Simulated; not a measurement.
# Run report: SiH₅OF, geometry relaxation (part 2 of 2)

Continued. System: SiH₅OF. Method: RKS PBE-D4/6-31G*. The input holds or restrains some coordinates. It belongs to a series of runs on one base structure; here: pulled along the bonds that form and break, towards end A.

Geometry of the input (Å):
```
Si 0.0000  0.0000  0.0000
F  0.0000  0.0000  1.9400
H  1.3768  0.0000  -0.4862
O  -0.7913  1.3709  -0.5594
H  -1.7491  1.1401  -0.7818
H  -0.6877  -1.1914  -0.4862
H  0.9186  -1.3949  0.5550
H  0.6960  -1.0570  1.4751
```

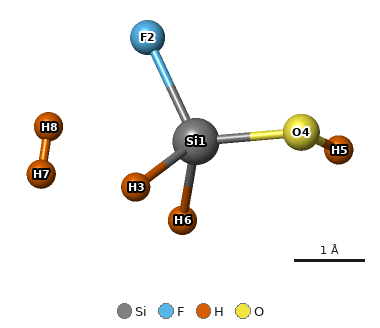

**Figure 1.** The geometry at step 3 of the log (ball-and-stick view, seen at a tilt; atoms are numbered from 1 in the order of the input).

## The program's output, continued
```
relax step   6: F+E_penalty+E_count = -12714.68655176 eV  Δ(F+E_penalty+E_count) = -2.223e-1 eV  max|allowed force component| = 1.164e0 eV/Å  E_restraint = 0.05023078 eV  max|allowed force component, restraints' pulls added| = 5.805e-1 eV/Å  Δτ_max = 0.2000 Å  (26 SCF iters, accepted)
  distance Si 0 - H 6 = 2.6689 Å
  distance H 7 - F 1 = 2.1309 Å
  distance Si 0 - F 1 = 1.6104 Å
  distance H 7 - H 6 = 0.7123 Å
these checks for a lower state are left out or cut short: starts, cluster_reference, orbital_swaps, neighbouring_geometries, increment
701 factors; their error is unknown
mean field -12714.61977245 eV, -467.2536583586 hartree, gradient 7.9e-6 eV, S^2 0.000000; 0 other end points of the search recorded, 0 dependent functions left out
the calculation of the forces begins
reference -12714.61980518 eV, -467.2536595616 hartree; 18, 18 occupied and 41, 41 virtual orbitals, 701 factors
relax step   7: F+E_penalty+E_count = -12714.72308988 eV  Δ(F+E_penalty+E_count) = -3.654e-2 eV  max|allowed force component| = 1.214e0 eV/Å  E_restraint = 0.04767810 eV  max|allowed force component, restraints' pulls added| = 3.344e-1 eV/Å  Δτ_max = 0.0739 Å  (25 SCF iters, accepted)
  distance Si 0 - H 6 = 2.6707 Å
  distance H 7 - F 1 = 2.1278 Å
  distance Si 0 - F 1 = 1.6091 Å
  distance H 7 - H 6 = 0.7114 Å
these checks for a lower state are left out or cut short: starts, cluster_reference, orbital_swaps, neighbouring_geometries, increment
701 factors; their error is unknown
mean field evaluation 64: about -12714.6292 eV, gradient 1.3e-4 eV
mean field -12714.62920467 eV, -467.2540049864 hartree, gradient 9.3e-6 eV, S^2 0.000000; 0 other end points of the search recorded, 0 dependent functions left out
the calculation of the forces begins
reference -12714.62923733 eV, -467.2540061868 hartree; 18, 18 occupied and 41, 41 virtual orbitals, 701 factors
relax step   8: F+E_penalty+E_count = -12714.73258356 eV  Δ(F+E_penalty+E_count) = -9.494e-3 eV  max|allowed force component| = 1.186e0 eV/Å  E_restraint = 0.04842280 eV  max|allowed force component, restraints' pulls added| = 1.644e-1 eV/Å  Δτ_max = 0.0820 Å  (25 SCF iters, accepted)
  distance Si 0 - H 6 = 2.6691 Å
  distance H 7 - F 1 = 2.1289 Å
  distance Si 0 - F 1 = 1.6102 Å
  distance H 7 - H 6 = 0.7115 Å
these checks for a lower state are left out or cut short: starts, cluster_reference, orbital_swaps, neighbouring_geometries, increment
701 factors; their error is unknown
mean field -12714.63038261 eV, -467.2540482749 hartree, gradient 1.3e-5 eV, S^2 0.000000; 0 other end points of the search recorded, 0 dependent functions left out
the calculation of the forces begins
reference -12714.63041526 eV, -467.2540494748 hartree; 18, 18 occupied and 41, 41 virtual orbitals, 701 factors
relax step   9: F+E_penalty+E_count = -12714.73376718 eV  Δ(F+E_penalty+E_count) = -1.184e-3 eV  max|allowed force component| = 1.184e0 eV/Å  E_restraint = 0.04817746 eV  max|allowed force component, restraints' pulls added| = 2.460e-2 eV/Å  Δτ_max = 0.0234 Å  (25 SCF iters, accepted)
  distance Si 0 - H 6 = 2.6694 Å
  distance H 7 - F 1 = 2.1289 Å
  distance Si 0 - F 1 = 1.6099 Å
  distance H 7 - H 6 = 0.7115 Å
701 factors; their error is unknown
mean field -12714.63038261 eV, -467.2540482749 hartree, gradient 1.2e-5 eV, S^2 0.000000; 1 other end points of the search recorded, 0 dependent functions left out
the calculation of the forces begins
reference -12714.63041526 eV, -467.2540494748 hartree; 18, 18 occupied and 41, 41 virtual orbitals, 701 factors
Total energy: -12714.73379983 eV, -467.2578487876 hartree
Atom 0 at    -0.113752     0.135418    -0.038872 Å, force    -0.090334     0.195007    -0.698225 eV/Å
Atom 1 at    -0.195687     0.212068     1.567142 Å, force    -0.204629     0.248253     0.601551 eV/Å
Atom 2 at     1.303552     0.269398    -0.474805 Å, force    -0.006053    -0.003193    -0.015895 eV/Å
Atom 3 at    -0.885657     1.439010    -0.731795 Å, force    -0.001423    -0.005255     0.008719 eV/Å
Atom 4 at    -1.859986     1.414813    -0.682870 Å, force     0.002866     0.005240     0.000374 eV/Å
Atom 5 at    -0.764973    -1.146817    -0.460501 Å, force     0.002332    -0.005246     0.006222 eV/Å
Atom 6 at     1.266855    -1.916608     0.965438 Å, force     0.699859    -1.035731    -1.087032 eV/Å
Atom 7 at     1.012949    -1.539583     1.512761 Å, force    -0.402616     0.600924     1.184286 eV/Å
Dipole moment:    -0.262690    -0.132766    -0.126958 e Å
```

## Trajectory as extended XYZ (Å, eV, eV/Å), 9 frames, from step=1 to step=9
```
8
Properties=species:S:1:pos:R:3:forces:R:3 step=1 energy=-12712.18588
Si    0.0000    0.0000    0.0000    0.2531   0.0574   1.6193
F     0.0000    0.0000    1.9400   -0.8510   1.3711  -1.8473
H     1.3768    0.0000   -0.4862    0.4024   1.0434  -0.4326
O    -0.7913    1.3709   -0.5594   -1.2072  -0.4555   0.1257
H    -1.7491    1.1401   -0.7818    1.2099   0.4081   0.4118
H    -0.6877   -1.1914   -0.4862   -0.9029  -0.2302  -0.3020
H     0.9186   -1.3949    0.5550    0.2483  -0.7016   2.7911
H     0.6960   -1.0570    1.4751    0.8474  -1.4927  -2.3659
8
Properties=species:S:1:pos:R:3:forces:R:3 step=2 energy=-12713.26547
Si   -0.0571    0.0896    0.0293    1.4854  -1.6663   2.5022
F    -0.0653    0.1001    1.8941   -0.7043   1.0890  -2.9611
H     1.3669    0.0133   -0.4853   -0.4461   0.8216   0.1515
O    -0.8123    1.3977   -0.5675   -1.3915   0.7158  -0.3985
H    -1.7477    1.1439   -0.7807    0.4937   0.4619   0.1505
H    -0.6930   -1.1811   -0.4844   -0.4247   0.4130   0.1922
H     1.0031   -1.5264    0.6714    0.0666  -0.2647   1.6491
H     0.7686   -1.1693    1.3796    0.9209  -1.5703  -1.2858
8
Properties=species:S:1:pos:R:3:forces:R:3 step=3 energy=-12713.82335
Si   -0.1178    0.1923    0.0756    2.9438  -4.0080   1.9818
F    -0.1446    0.2214    1.8071   -0.3341   0.5290  -2.3678
H     1.3472    0.0242   -0.4730   -1.0101   0.9043   0.5811
O    -0.8388    1.4300   -0.5830   -1.6355   2.2600  -1.0438
H    -1.7516    1.1524   -0.7831   -0.3211   0.4273  -0.1632
H    -0.6925   -1.1635   -0.4720   -0.2591   1.0293   0.5776
H     1.0905   -1.6611    0.7529    0.8627  -1.3986  -1.3061
H     0.8708   -1.3279    1.3320   -0.2467   0.2567   1.7405
8
Properties=species:S:1:pos:R:3:forces:R:3 step=4 energy=-12714.30952
Si   -0.1286    0.2314    0.0778    2.0705  -3.2433  -0.1420
F    -0.1879    0.2907    1.6983   -0.1358   0.2951   0.0682
H     1.3006    0.0697   -0.4413   -0.4335   0.7634   0.4094
O    -0.8688    1.4646   -0.6043   -1.1146   1.8131  -0.8865
H    -1.7756    1.1744   -0.7938   -0.4725   0.3451  -0.2180
H    -0.7040   -1.1090   -0.4403   -0.2917   0.7162   0.4421
H     1.1891   -1.8178    0.8138    0.8426  -1.3301  -1.3255
H     0.9385   -1.4363    1.3464   -0.4650   0.6404   1.6524
8
Properties=species:S:1:pos:R:3:forces:R:3 step=5 energy=-12714.46430
Si   -0.1121    0.1837   -0.0154    0.5346   1.1322   1.1257
F    -0.1380    0.2377    1.5926   -0.1911   0.2771   0.7156
H     1.2419    0.2286   -0.4286    1.5002   0.1641  -0.5177
O    -0.8898    1.4658   -0.6492   -0.7427   0.8071  -0.5713
H    -1.8185    1.2113   -0.8126   -0.1010   0.3217  -0.0567
H    -0.7652   -0.9700   -0.4049   -1.2691  -2.2484  -0.7750
H     1.2384   -1.9206    0.9030    0.7008  -1.0881  -1.2793
H     1.0066   -1.5688    1.4717   -0.4316   0.6344   1.3588
8
Properties=species:S:1:pos:R:3:forces:R:3 step=6 energy=-12714.68655
Si   -0.1001    0.1401    0.0076   -0.7016   0.4609  -1.1258
F    -0.1426    0.2076    1.6161   -0.1006   0.2249   0.5187
H     1.3216    0.2935   -0.4734   -0.3274  -0.0808   0.1565
O    -0.9214    1.4453   -0.6555    0.4313  -0.0066   0.0451
H    -1.8746    1.3987   -0.8540    0.1093  -0.2530   0.2067
H    -0.8325   -1.1100   -0.4338    0.3071   0.0859   0.1180
H     1.2753   -1.9446    0.9486    0.6455  -1.0241  -1.0837
H     1.0376   -1.5629    1.5010   -0.3635   0.5928   1.1645
8
Properties=species:S:1:pos:R:3:forces:R:3 step=7 energy=-12714.72309
Si   -0.1246    0.1521   -0.0146    0.1735   0.1235  -0.6725
F    -0.1382    0.2167    1.5932   -0.3045   0.2776   0.6042
H     1.2901    0.2820   -0.4646   -0.0239  -0.0042  -0.0346
O    -0.8997    1.4565   -0.6910    0.0503   0.0740  -0.0428
H    -1.8652    1.3846   -0.7821   -0.1301  -0.0231   0.0537
H    -0.7707   -1.1311   -0.4380   -0.0664   0.0055   0.0125
H     1.2544   -1.9250    0.9428    0.6660  -1.0120  -1.1348
H     1.0173   -1.5682    1.5107   -0.3649   0.5588   1.2142
8
Properties=species:S:1:pos:R:3:forces:R:3 step=8 energy=-12714.73258
Si   -0.1114    0.1407   -0.0329   -0.1525   0.1544  -0.6732
F    -0.1811    0.2162    1.5740   -0.2204   0.2596   0.5891
H     1.3060    0.2709   -0.4639    0.0132   0.0150  -0.0488
O    -0.8905    1.4376   -0.7285   -0.1159   0.0409   0.0028
H    -1.8685    1.4088   -0.7038    0.1644  -0.0226   0.0187
H    -0.7672   -1.1398   -0.4543    0.0149  -0.0086   0.0143
H     1.2613   -1.9227    0.9582    0.6820  -1.0391  -1.0887
H     1.0147   -1.5439    1.5078   -0.3856   0.6005   1.1856
8
Properties=species:S:1:pos:R:3:forces:R:3 step=9 energy=-12714.73377
Si   -0.1138    0.1354   -0.0389   -0.0903   0.1950  -0.6982
F    -0.1957    0.2121    1.5671   -0.2046   0.2483   0.6016
H     1.3036    0.2694   -0.4748   -0.0061  -0.0032  -0.0159
O    -0.8857    1.4390   -0.7318   -0.0014  -0.0053   0.0087
H    -1.8600    1.4148   -0.6829    0.0029   0.0052   0.0004
H    -0.7650   -1.1468   -0.4605    0.0023  -0.0052   0.0062
H     1.2669   -1.9166    0.9654    0.6999  -1.0357  -1.0870
H     1.0129   -1.5396    1.5128   -0.4026   0.6009   1.1843
```

## Results in brief

- outcome: converged under the restraints of the input
- total energy: −12714.7338 eV
- mean-field energy: −12714.6304 eV
- largest force (length of the vector) at the end, held atoms and coordinates included: 1.657 eV/Å
- hardware: 1 thread of AMD EPYC (Zen 5), 32 GiB of memory available, shared host
- wall time: 7.1 s
- peak memory: 0.15 GiB
